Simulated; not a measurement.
## Molecular dynamics, with input and output: CHF3 (part 1 of 3)

The run: molecular dynamics of CHF3. Method and program: RKS PBE-D4/def2-SVP.

It belongs to a series of runs on one base structure; here: dynamics from the highest image of the converged band.

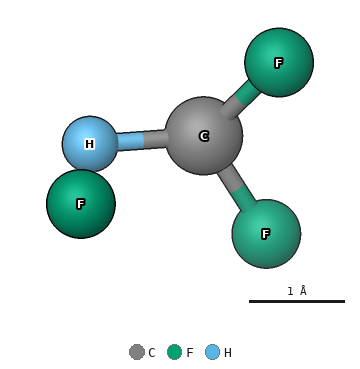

Fig. 1: The starting structure (ball-and-stick view, seen at a tilt). Bond lengths as drawn: C–F 1.30 Å and C–H 1.23 Å.

### Input file
```yaml
crystal:
  periodic: [false, false, false]
  atoms:
    - { symbol: C, position_ang: [-0.236249, -0.193002, -0.36596] }
    - { symbol: F, position_ang: [-0.390718, -1.374648, 0.148523] }
    - { symbol: F, position_ang: [0.755188, -0.211806, -1.203531] }
    - { symbol: H, position_ang: [-0.495171, 0.820004, 0.285614] }
    - { symbol: F, position_ang: [0.367048, 0.959553, 1.135253] }
basis:
  gaussian: { orbitals: def2-SVP }
hamiltonian:
  xc: pbe
  dispersion: d4
md:
  timestep: 0.5
  n_steps: 200
  ensemble: nve
  temperature: 300.0
  initial_velocities: maxwell_boltzmann
  seed: 2388
```

Command:
```bash
dft run input.yaml --threads 1 --pin off --max-ram 2048MiB --backend cpu --events-out ev --progress --plain --runs-dir out
```

### The program's output
```
Engine: dft, x86_64-unknown-linux-gnu
Functional definition: PBE
  parameter kappa = 0.804
  parameter beta = 0.06672455060314922
  exchange = pbe_x(kappa = kappa, mu = beta*pi^2/3)
  correlation = pbe_c(beta = beta)
660 factors; their error is unknown
mean field evaluation 1: about -9182.0283 eV, gradient 4.1e1 eV
mean field evaluation 2: about -9127.4662 eV, gradient 1.7e2 eV
mean field evaluation 4: about -9184.6530 eV, gradient 1.5e1 eV
mean field evaluation 8: about -9185.0365 eV, gradient 6.1e-2 eV
mean field evaluation 16: about -9184.9958 eV, gradient 2.4e-5 eV
mean field -9184.99584285 eV, -337.5423714108 hartree, gradient 2.4e-5 eV, S^2 0.000000; 0 other end points of the search recorded, 0 dependent functions left out
the calculation of the forces begins
reference -9184.99585700 eV, -337.5423719310 hartree; 17, 17 occupied and 44, 44 virtual orbitals, 660 factors
md step     0: t =     0.00 fs  T =   300.0 K  F+E_penalty+E_count = -9185.04143404 eV  E_kin = 0.116334 eV  conserved = -9184.92510004 eV  (27 SCF iters)
these checks for a lower state are left out or cut short: starts, cluster_reference, orbital_swaps, neighbouring_geometries, increment
660 factors; their error is unknown
mean field -9184.99483059 eV, -337.5423342110 hartree, gradient 2.3e-5 eV, S^2 0.000000; 0 other end points of the search recorded, 0 dependent functions left out
the calculation of the forces begins
reference -9184.99484476 eV, -337.5423347318 hartree; 17, 17 occupied and 44, 44 virtual orbitals, 660 factors
md step     1: t =     0.50 fs  T =   297.4 K  F+E_penalty+E_count = -9185.04040509 eV  E_kin = 0.115317 eV  conserved = -9184.92508770 eV  (31 SCF iters)
[... from here on the SCF iterations and repeated set-up lines of each step are left out, up to the last step ...]
md step     2: t =     1.00 fs  T =   289.9 K  F+E_penalty+E_count = -9185.03748065 eV  E_kin = 0.112415 eV  conserved = -9184.92506516 eV  (32 SCF iters)
md step     3: t =     1.50 fs  T =   278.4 K  F+E_penalty+E_count = -9185.03299598 eV  E_kin = 0.107960 eV  conserved = -9184.92503601 eV  (31 SCF iters)
md step     4: t =     2.00 fs  T =   264.0 K  F+E_penalty+E_count = -9185.02739591 eV  E_kin = 0.102391 eV  conserved = -9184.92500467 eV  (32 SCF iters)
md step     5: t =     2.50 fs  T =   248.1 K  F+E_penalty+E_count = -9185.02117170 eV  E_kin = 0.096197 eV  conserved = -9184.92497429 eV  (32 SCF iters)
md step     6: t =     3.00 fs  T =   231.7 K  F+E_penalty+E_count = -9185.01480324 eV  E_kin = 0.089856 eV  conserved = -9184.92494750 eV  (32 SCF iters)
md step     7: t =     3.50 fs  T =   216.1 K  F+E_penalty+E_count = -9185.00870998 eV  E_kin = 0.083783 eV  conserved = -9184.92492700 eV  (32 SCF iters)
md step     8: t =     4.00 fs  T =   201.9 K  F+E_penalty+E_count = -9185.00321258 eV  E_kin = 0.078298 eV  conserved = -9184.92491410 eV  (32 SCF iters)
md step     9: t =     4.50 fs  T =   189.8 K  F+E_penalty+E_count = -9184.99851177 eV  E_kin = 0.073602 eV  conserved = -9184.92490930 eV  (31 SCF iters)
md step    10: t =     5.00 fs  T =   179.9 K  F+E_penalty+E_count = -9184.99468186 eV  E_kin = 0.069770 eV  conserved = -9184.92491199 eV  (32 SCF iters)
md step    11: t =     5.50 fs  T =   172.2 K  F+E_penalty+E_count = -9184.99168004 eV  E_kin = 0.066759 eV  conserved = -9184.92492073 eV  (31 SCF iters)
md step    12: t =     6.00 fs  T =   166.2 K  F+E_penalty+E_count = -9184.98936897 eV  E_kin = 0.064435 eV  conserved = -9184.92493354 eV  (30 SCF iters)
md step    13: t =     6.50 fs  T =   161.4 K  F+E_penalty+E_count = -9184.98754916 eV  E_kin = 0.062601 eV  conserved = -9184.92494782 eV  (30 SCF iters)
md step    14: t =     7.00 fs  T =   157.4 K  F+E_penalty+E_count = -9184.98599865 eV  E_kin = 0.061037 eV  conserved = -9184.92496115 eV  (31 SCF iters)
md step    15: t =     7.50 fs  T =   153.5 K  F+E_penalty+E_count = -9184.98451245 eV  E_kin = 0.059541 eV  conserved = -9184.92497096 eV  (31 SCF iters)
md step    16: t =     8.00 fs  T =   149.5 K  F+E_penalty+E_count = -9184.98293979 eV  E_kin = 0.057963 eV  conserved = -9184.92497636 eV  (30 SCF iters)
md step    17: t =     8.50 fs  T =   145.0 K  F+E_penalty+E_count = -9184.98120768 eV  E_kin = 0.056231 eV  conserved = -9184.92497631 eV  (27 SCF iters)
md step    18: t =     9.00 fs  T =   140.2 K  F+E_penalty+E_count = -9184.97933392 eV  E_kin = 0.054363 eV  conserved = -9184.92497108 eV  (29 SCF iters)
md step    19: t =     9.50 fs  T =   135.3 K  F+E_penalty+E_count = -9184.97742315 eV  E_kin = 0.052461 eV  conserved = -9184.92496189 eV  (31 SCF iters)
md step    20: t =    10.00 fs  T =   130.7 K  F+E_penalty+E_count = -9184.97564897 eV  E_kin = 0.050699 eV  conserved = -9184.92495029 eV  (30 SCF iters)
md step    21: t =    10.50 fs  T =   127.1 K  F+E_penalty+E_count = -9184.97422795 eV  E_kin = 0.049290 eV  conserved = -9184.92493814 eV  (30 SCF iters)
md step    22: t =    11.00 fs  T =   125.0 K  F+E_penalty+E_count = -9184.97339017 eV  E_kin = 0.048463 eV  conserved = -9184.92492695 eV  (30 SCF iters)
md step    23: t =    11.50 fs  T =   124.9 K  F+E_penalty+E_count = -9184.97335415 eV  E_kin = 0.048437 eV  conserved = -9184.92491764 eV  (31 SCF iters)
md step    24: t =    12.00 fs  T =   127.4 K  F+E_penalty+E_count = -9184.97430929 eV  E_kin = 0.049399 eV  conserved = -9184.92491058 eV  (30 SCF iters)
md step    25: t =    12.50 fs  T =   132.8 K  F+E_penalty+E_count = -9184.97640641 eV  E_kin = 0.051501 eV  conserved = -9184.92490584 eV  (30 SCF iters)
md step    26: t =    13.00 fs  T =   141.4 K  F+E_penalty+E_count = -9184.97975241 eV  E_kin = 0.054849 eV  conserved = -9184.92490364 eV  (30 SCF iters)
md step    27: t =    13.50 fs  T =   153.4 K  F+E_penalty+E_count = -9184.98440351 eV  E_kin = 0.059499 eV  conserved = -9184.92490487 eV  (31 SCF iters)
md step    28: t =    14.00 fs  T =   168.8 K  F+E_penalty+E_count = -9184.99035155 eV  E_kin = 0.065441 eV  conserved = -9184.92491045 eV  (30 SCF iters)
md step    29: t =    14.50 fs  T =   187.2 K  F+E_penalty+E_count = -9184.99750609 eV  E_kin = 0.072584 eV  conserved = -9184.92492179 eV  (30 SCF iters)
md step    30: t =    15.00 fs  T =   208.2 K  F+E_penalty+E_count = -9185.00567721 eV  E_kin = 0.080738 eV  conserved = -9184.92493908 eV  (30 SCF iters)
md step    31: t =    15.50 fs  T =   231.1 K  F+E_penalty+E_count = -9185.01457462 eV  E_kin = 0.089613 eV  conserved = -9184.92496115 eV  (30 SCF iters)
md step    32: t =    16.00 fs  T =   254.9 K  F+E_penalty+E_count = -9185.02383104 eV  E_kin = 0.098846 eV  conserved = -9184.92498475 eV  (31 SCF iters)
md step    33: t =    16.50 fs  T =   278.6 K  F+E_penalty+E_count = -9185.03305341 eV  E_kin = 0.108048 eV  conserved = -9184.92500564 eV  (31 SCF iters)
md step    34: t =    17.00 fs  T =   301.4 K  F+E_penalty+E_count = -9185.04189086 eV  E_kin = 0.116872 eV  conserved = -9184.92501888 eV  (31 SCF iters)
md step    35: t =    17.50 fs  T =   322.6 K  F+E_penalty+E_count = -9185.05010853 eV  E_kin = 0.125087 eV  conserved = -9184.92502193 eV  (26 SCF iters)
md step    36: t =    18.00 fs  T =   342.0 K  F+E_penalty+E_count = -9185.05764163 eV  E_kin = 0.132629 eV  conserved = -9184.92501259 eV  (30 SCF iters)
md step    37: t =    18.50 fs  T =   360.1 K  F+E_penalty+E_count = -9185.06462295 eV  E_kin = 0.139632 eV  conserved = -9184.92499120 eV  (31 SCF iters)
md step    38: t =    19.00 fs  T =   377.6 K  F+E_penalty+E_count = -9185.07137079 eV  E_kin = 0.146409 eV  conserved = -9184.92496216 eV  (31 SCF iters)
md step    39: t =    19.50 fs  T =   395.6 K  F+E_penalty+E_count = -9185.07833313 eV  E_kin = 0.153403 eV  conserved = -9184.92493016 eV  (31 SCF iters)
md step    40: t =    20.00 fs  T =   415.5 K  F+E_penalty+E_count = -9185.08600700 eV  E_kin = 0.161105 eV  conserved = -9184.92490151 eV  (31 SCF iters)
md step    41: t =    20.50 fs  T =   438.3 K  F+E_penalty+E_count = -9185.09483835 eV  E_kin = 0.169956 eV  conserved = -9184.92488275 eV  (31 SCF iters)
md step    42: t =    21.00 fs  T =   464.8 K  F+E_penalty+E_count = -9185.10511986 eV  E_kin = 0.180240 eV  conserved = -9184.92487966 eV  (31 SCF iters)
md step    43: t =    21.50 fs  T =   495.1 K  F+E_penalty+E_count = -9185.11690114 eV  E_kin = 0.192005 eV  conserved = -9184.92489612 eV  (31 SCF iters)
md step    44: t =    22.00 fs  T =   528.6 K  F+E_penalty+E_count = -9185.12992845 eV  E_kin = 0.204995 eV  conserved = -9184.92493365 eV  (30 SCF iters)
md step    45: t =    22.50 fs  T =   563.8 K  F+E_penalty+E_count = -9185.14363026 eV  E_kin = 0.218641 eV  conserved = -9184.92498915 eV  (30 SCF iters)
md step    46: t =    23.00 fs  T =   598.6 K  F+E_penalty+E_count = -9185.15717327 eV  E_kin = 0.232119 eV  conserved = -9184.92505391 eV  (30 SCF iters)
md step    47: t =    23.50 fs  T =   630.5 K  F+E_penalty+E_count = -9185.16960548 eV  E_kin = 0.244492 eV  conserved = -9184.92511336 eV  (30 SCF iters)
md step    48: t =    24.00 fs  T =   657.4 K  F+E_penalty+E_count = -9185.18008664 eV  E_kin = 0.254938 eV  conserved = -9184.92514912 eV  (30 SCF iters)
md step    49: t =    24.50 fs  T =   678.3 K  F+E_penalty+E_count = -9185.18816523 eV  E_kin = 0.263020 eV  conserved = -9184.92514560 eV  (29 SCF iters)
md step    50: t =    25.00 fs  T =   693.4 K  F+E_penalty+E_count = -9185.19400008 eV  E_kin = 0.268900 eV  conserved = -9184.92509986 eV  (30 SCF iters)
md step    51: t =    25.50 fs  T =   704.9 K  F+E_penalty+E_count = -9185.19838264 eV  E_kin = 0.273354 eV  conserved = -9184.92502909 eV  (29 SCF iters)
md step    52: t =    26.00 fs  T =   715.6 K  F+E_penalty+E_count = -9185.20245492 eV  E_kin = 0.277487 eV  conserved = -9184.92496840 eV  (29 SCF iters)
md step    53: t =    26.50 fs  T =   727.8 K  F+E_penalty+E_count = -9185.20717103 eV  E_kin = 0.282217 eV  conserved = -9184.92495379 eV  (27 SCF iters)
md step    54: t =    27.00 fs  T =   742.1 K  F+E_penalty+E_count = -9185.21275743 eV  E_kin = 0.287756 eV  conserved = -9184.92500141 eV  (28 SCF iters)
md step    55: t =    27.50 fs  T =   756.6 K  F+E_penalty+E_count = -9185.21849319 eV  E_kin = 0.293402 eV  conserved = -9184.92509115 eV  (28 SCF iters)
md step    56: t =    28.00 fs  T =   768.0 K  F+E_penalty+E_count = -9185.22299179 eV  E_kin = 0.297808 eV  conserved = -9184.92518363 eV  (28 SCF iters)
md step    57: t =    28.50 fs  T =   772.5 K  F+E_penalty+E_count = -9185.22481388 eV  E_kin = 0.299575 eV  conserved = -9184.92523866 eV  (28 SCF iters)
md step    58: t =    29.00 fs  T =   768.1 K  F+E_penalty+E_count = -9185.22308541 eV  E_kin = 0.297849 eV  conserved = -9184.92523643 eV  (28 SCF iters)
md step    59: t =    29.50 fs  T =   754.7 K  F+E_penalty+E_count = -9185.21782019 eV  E_kin = 0.292639 eV  conserved = -9184.92518093 eV  (28 SCF iters)
md step    60: t =    30.00 fs  T =   734.4 K  F+E_penalty+E_count = -9185.20987029 eV  E_kin = 0.284777 eV  conserved = -9184.92509340 eV  (29 SCF iters)
md step    61: t =    30.50 fs  T =   710.7 K  F+E_penalty+E_count = -9185.20060210 eV  E_kin = 0.275601 eV  conserved = -9184.92500158 eV  (29 SCF iters)
md step    62: t =    31.00 fs  T =   687.3 K  F+E_penalty+E_count = -9185.19146246 eV  E_kin = 0.266532 eV  conserved = -9184.92493052 eV  (29 SCF iters)
md step    63: t =    31.50 fs  T =   667.1 K  F+E_penalty+E_count = -9185.18357423 eV  E_kin = 0.258675 eV  conserved = -9184.92489875 eV  (29 SCF iters)
md step    64: t =    32.00 fs  T =   651.2 K  F+E_penalty+E_count = -9185.17744195 eV  E_kin = 0.252527 eV  conserved = -9184.92491470 eV  (28 SCF iters)
md step    65: t =    32.50 fs  T =   639.1 K  F+E_penalty+E_count = -9185.17281996 eV  E_kin = 0.247845 eV  conserved = -9184.92497493 eV  (28 SCF iters, 3 dispersion substeps)
md step    66: t =    33.00 fs  T =   628.5 K  F+E_penalty+E_count = -9185.16878022 eV  E_kin = 0.243719 eV  conserved = -9184.92506146 eV  (29 SCF iters, 3 dispersion substeps)
md step    67: t =    33.50 fs  T =   616.0 K  F+E_penalty+E_count = -9185.16401166 eV  E_kin = 0.238870 eV  conserved = -9184.92514179 eV  (29 SCF iters, 3 dispersion substeps)
md step    68: t =    34.00 fs  T =   598.7 K  F+E_penalty+E_count = -9185.15733888 eV  E_kin = 0.232163 eV  conserved = -9184.92517571 eV  (28 SCF iters, 3 dispersion substeps)
md step    69: t =    34.50 fs  T =   575.6 K  F+E_penalty+E_count = -9185.14833898 eV  E_kin = 0.223206 eV  conserved = -9184.92513270 eV  (29 SCF iters, 3 dispersion substeps)
md step    70: t =    35.00 fs  T =   548.7 K  F+E_penalty+E_count = -9185.13778131 eV  E_kin = 0.212765 eV  conserved = -9184.92501591 eV  (29 SCF iters, 3 dispersion substeps)
md step    71: t =    35.50 fs  T =   522.6 K  F+E_penalty+E_count = -9185.12753725 eV  E_kin = 0.202662 eV  conserved = -9184.92487525 eV  (29 SCF iters, 3 dispersion substeps)
md step    72: t =    36.00 fs  T =   502.9 K  F+E_penalty+E_count = -9185.11979401 eV  E_kin = 0.195006 eV  conserved = -9184.92478800 eV  (27 SCF iters, 3 dispersion substeps)
md step    73: t =    36.50 fs  T =   492.7 K  F+E_penalty+E_count = -9185.11588667 eV  E_kin = 0.191078 eV  conserved = -9184.92480908 eV  (29 SCF iters, 3 dispersion substeps)
md step    74: t =    37.00 fs  T =   491.4 K  F+E_penalty+E_count = -9185.11548784 eV  E_kin = 0.190560 eV  conserved = -9184.92492825 eV  (28 SCF iters, 3 dispersion substeps)
md step    75: t =    37.50 fs  T =   494.3 K  F+E_penalty+E_count = -9185.11676558 eV  E_kin = 0.191689 eV  conserved = -9184.92507676 eV  (28 SCF iters, 3 dispersion substeps)
md step    76: t =    38.00 fs  T =   495.7 K  F+E_penalty+E_count = -9185.11741729 eV  E_kin = 0.192241 eV  conserved = -9184.92517586 eV  (28 SCF iters, 3 dispersion substeps)
md step    77: t =    38.50 fs  T =   491.7 K  F+E_penalty+E_count = -9185.11586805 eV  E_kin = 0.190685 eV  conserved = -9184.92518324 eV  (29 SCF iters, 3 dispersion substeps)
md step    78: t =    39.00 fs  T =   481.8 K  F+E_penalty+E_count = -9185.11193299 eV  E_kin = 0.186824 eV  conserved = -9184.92510944 eV  (29 SCF iters, 3 dispersion substeps)
md step    79: t =    39.50 fs  T =   468.6 K  F+E_penalty+E_count = -9185.10671412 eV  E_kin = 0.181720 eV  conserved = -9184.92499422 eV  (30 SCF iters, 3 dispersion substeps)
md step    80: t =    40.00 fs  T =   456.7 K  F+E_penalty+E_count = -9185.10198794 eV  E_kin = 0.177102 eV  conserved = -9184.92488601 eV  (30 SCF iters, 3 dispersion substeps)
md step    81: t =    40.50 fs  T =   450.3 K  F+E_penalty+E_count = -9185.09944319 eV  E_kin = 0.174619 eV  conserved = -9184.92482375 eV  (29 SCF iters, 3 dispersion substeps)
md step    82: t =    41.00 fs  T =   451.9 K  F+E_penalty+E_count = -9185.10005551 eV  E_kin = 0.175227 eV  conserved = -9184.92482874 eV  (30 SCF iters, 3 dispersion substeps)
md step    83: t =    41.50 fs  T =   461.2 K  F+E_penalty+E_count = -9185.10374332 eV  E_kin = 0.178842 eV  conserved = -9184.92490150 eV  (30 SCF iters, 3 dispersion substeps)
md step    84: t =    42.00 fs  T =   475.4 K  F+E_penalty+E_count = -9185.10936515 eV  E_kin = 0.184345 eV  conserved = -9184.92502019 eV  (29 SCF iters, 3 dispersion substeps)
md step    85: t =    42.50 fs  T =   489.8 K  F+E_penalty+E_count = -9185.11508222 eV  E_kin = 0.189941 eV  conserved = -9184.92514142 eV  (29 SCF iters, 3 dispersion substeps)
md step    86: t =    43.00 fs  T =   499.9 K  F+E_penalty+E_count = -9185.11905646 eV  E_kin = 0.193847 eV  conserved = -9184.92520938 eV  (30 SCF iters, 3 dispersion substeps)
md step    87: t =    43.50 fs  T =   503.2 K  F+E_penalty+E_count = -9185.12031944 eV  E_kin = 0.195141 eV  conserved = -9184.92517853 eV  (29 SCF iters, 3 dispersion substeps)
md step    88: t =    44.00 fs  T =   501.3 K  F+E_penalty+E_count = -9185.11944231 eV  E_kin = 0.194395 eV  conserved = -9184.92504735 eV  (30 SCF iters, 3 dispersion substeps)
md step    89: t =    44.50 fs  T =   499.3 K  F+E_penalty+E_count = -9185.11851040 eV  E_kin = 0.193632 eV  conserved = -9184.92487805 eV  (29 SCF iters, 3 dispersion substeps)
md step    90: t =    45.00 fs  T =   503.8 K  F+E_penalty+E_count = -9185.12014382 eV  E_kin = 0.195373 eV  conserved = -9184.92477124 eV  (30 SCF iters, 3 dispersion substeps)
md step    91: t =    45.50 fs  T =   518.8 K  F+E_penalty+E_count = -9185.12597185 eV  E_kin = 0.201173 eV  conserved = -9184.92479861 eV  (25 SCF iters, 3 dispersion substeps)
md step    92: t =    46.00 fs  T =   543.2 K  F+E_penalty+E_count = -9185.13557032 eV  E_kin = 0.210625 eV  conserved = -9184.92494509 eV  (30 SCF iters, 3 dispersion substeps)
md step    93: t =    46.50 fs  T =   571.4 K  F+E_penalty+E_count = -9185.14668585 eV  E_kin = 0.221565 eV  conserved = -9184.92512119 eV  (30 SCF iters, 3 dispersion substeps)
md step    94: t =    47.00 fs  T =   596.6 K  F+E_penalty+E_count = -9185.15657652 eV  E_kin = 0.231346 eV  conserved = -9184.92523070 eV  (30 SCF iters, 3 dispersion substeps)
md step    95: t =    47.50 fs  T =   614.4 K  F+E_penalty+E_count = -9185.16347932 eV  E_kin = 0.238249 eV  conserved = -9184.92523049 eV  (30 SCF iters, 3 dispersion substeps)
md step    96: t =    48.00 fs  T =   624.5 K  F+E_penalty+E_count = -9185.16730754 eV  E_kin = 0.242167 eV  conserved = -9184.92514038 eV  (30 SCF iters, 3 dispersion substeps)
md step    97: t =    48.50 fs  T =   630.2 K  F+E_penalty+E_count = -9185.16939129 eV  E_kin = 0.244376 eV  conserved = -9184.92501517 eV  (30 SCF iters)
md step    98: t =    49.00 fs  T =   636.3 K  F+E_penalty+E_count = -9185.17164464 eV  E_kin = 0.246732 eV  conserved = -9184.92491269 eV  (31 SCF iters)
md step    99: t =    49.50 fs  T =   646.7 K  F+E_penalty+E_count = -9185.17565271 eV  E_kin = 0.250779 eV  conserved = -9184.92487419 eV  (30 SCF iters)
md step   100: t =    50.00 fs  T =   663.0 K  F+E_penalty+E_count = -9185.18200708 eV  E_kin = 0.257091 eV  conserved = -9184.92491620 eV  (30 SCF iters)
md step   101: t =    50.50 fs  T =   683.4 K  F+E_penalty+E_count = -9185.19003541 eV  E_kin = 0.265007 eV  conserved = -9184.92502878 eV  (31 SCF iters)
md step   102: t =    51.00 fs  T =   703.5 K  F+E_penalty+E_count = -9185.19796769 eV  E_kin = 0.272792 eV  conserved = -9184.92517542 eV  (30 SCF iters)
md step   103: t =    51.50 fs  T =   717.5 K  F+E_penalty+E_count = -9185.20353137 eV  E_kin = 0.278233 eV  conserved = -9184.92529788 eV  (30 SCF iters)
md step   104: t =    52.00 fs  T =   720.9 K  F+E_penalty+E_count = -9185.20487437 eV  E_kin = 0.279540 eV  conserved = -9184.92533412 eV  (30 SCF iters)
md step   105: t =    52.50 fs  T =   712.4 K  F+E_penalty+E_count = -9185.20151817 eV  E_kin = 0.276268 eV  conserved = -9184.92525048 eV  (30 SCF iters)
```

Run time: the PBE-D4/def2-SVP dynamics run behind this (5 atoms in its input) took 6.1 min of wall time on one thread of Intel Xeon at 2.5 GHz (Skylake/Cascade Lake), with a peak memory of 0.11 GiB. The host was shared, so the time is rough. The program was a development build.
